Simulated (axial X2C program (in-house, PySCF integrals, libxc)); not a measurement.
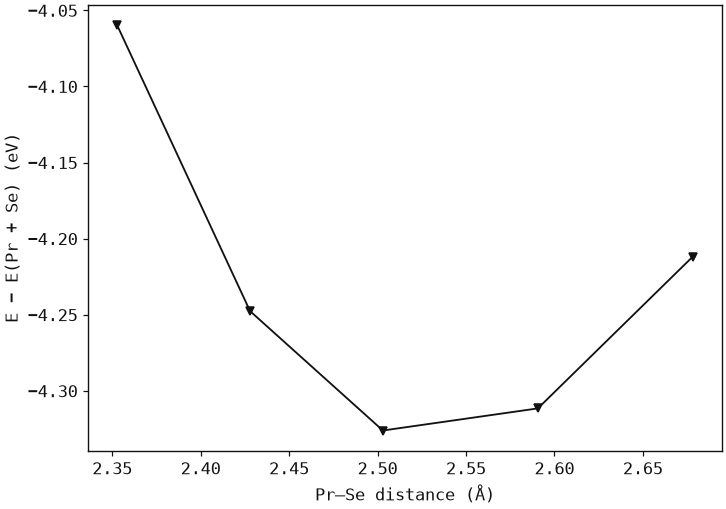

Figure 1. Energy at 5 bond lengths, for one set of occupations held fixed; the line joins the points. A polynomial of degree 3 through 5 points gives rₑ = 2.533 Å, ωₑ = 268.3 cm⁻¹ and Bₑ = 0.05151 cm⁻¹. The minimum lies 4.33 eV below Pr + Se, each computed as one determinant at the same level.

**PrSe: relativistic diatomic calculation**

- system: PrSe, single determinant with Ω = 7/2.
- method: r2SCAN, two-component X2C with atomic mean-field Coulomb and Gaunt terms, Pr dyall-cv3z, Se dyall-cv3z (cores contracted) (axial X2C program (in-house, PySCF integrals, libxc))

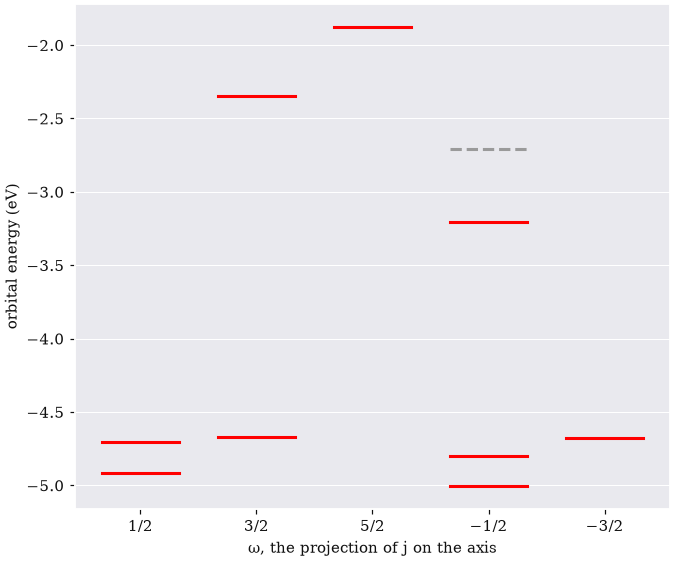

Figure 2. Orbital energies near the frontier at 2.50 Å, filled (solid) and empty (dashed). The highest filled spinor (5/2; 100 % Pr f) lies at −1.87 eV, the lowest empty one (−1/2; 49 % Pr s, 22 % Pr f) at −2.71 eV.

These pictures come from the run below.

## Input file
```
{"zs": [59, 34], "q": 0, "bas": ["dyall-cv3z", "dyall-cv3z"], "levels": ["PBE0", "HF", "M06", "r2SCAN", "TPSS"], "cc": true, "r0": 2.45, "thr": -2.0, "nmax": 140}
```

The line is the task of a batch: nuclear charges, charge, bases, the levels to run, a first guess of the distance and further settings. This report covers r2SCAN with spin-orbit coupling. The log is that of the reference distance 2.503 Å.

The run was one of a batch that the task file lists, launched with:
```bash
python <driver script> task.json out
```

## The program's output
```
two-component X2C + atomic mean field  r2SCAN
basis functions 285  fitting functions 1481  grid points 5803
iter        total energy     max residual
   1     -11662.243025348     1.80e-01
   2     -11662.240334491     3.07e-02
   3     -11660.561068804     2.17e-01
   4     -11662.249606971     7.91e-03
   5     -11662.239983243     2.13e-02
   6     -11662.249154495     1.30e-02
   7     -11662.249583990     1.23e-02
   8     -11662.250049735     9.87e-03
   9     -11662.250830927     2.96e-03
  10     -11662.250898505     1.25e-03
  11     -11662.250911931     2.49e-04
  12     -11662.250912588     9.00e-05
  13     -11662.250912700     1.22e-05
  14     -11662.250912704     6.47e-06
  15     -11662.250912705     8.42e-07
converged
one-electron -16823.82942938  Coulomb 5052.06525594  exact exchange 0.00000000  xc functional -307.37142368  nuclear repulsion 424.10287060  atomic mean-field constant -7.21818618
```

## The points of the curve

| R (Å) | E (hartree) | dipole (D; origin at the first atom, positive when the second is positive) | highest filled (eV) | lowest empty (eV) |
| --- | --- | --- | --- | --- |
| 2.353 | −11662.241129 | −6.02 | −1.87 | −2.68 |
| 2.428 | −11662.248029 | −6.68 | −1.87 | −2.70 |
| 2.503 | −11662.250913 | −7.35 | −1.87 | −2.71 |
| 2.591 | −11662.250379 | −8.13 | −1.89 | −2.73 |
| 2.678 | −11662.246713 | −8.89 | −1.92 | −2.75 |

## Key numbers

```tsv
quantity	value
outcome	converged
bond length rₑ	2.533 Å
ωₑ	268.3 cm⁻¹
energy at the minimum	−11662.25115 hartree
depth below the fragments	4.33 eV
hardware	2 CPU threads, shared host
wall time	26 s (CPU time 52 s)
```

## Notes

Caveats: at every distance an empty level lies below a filled one, since the occupations are held fixed.
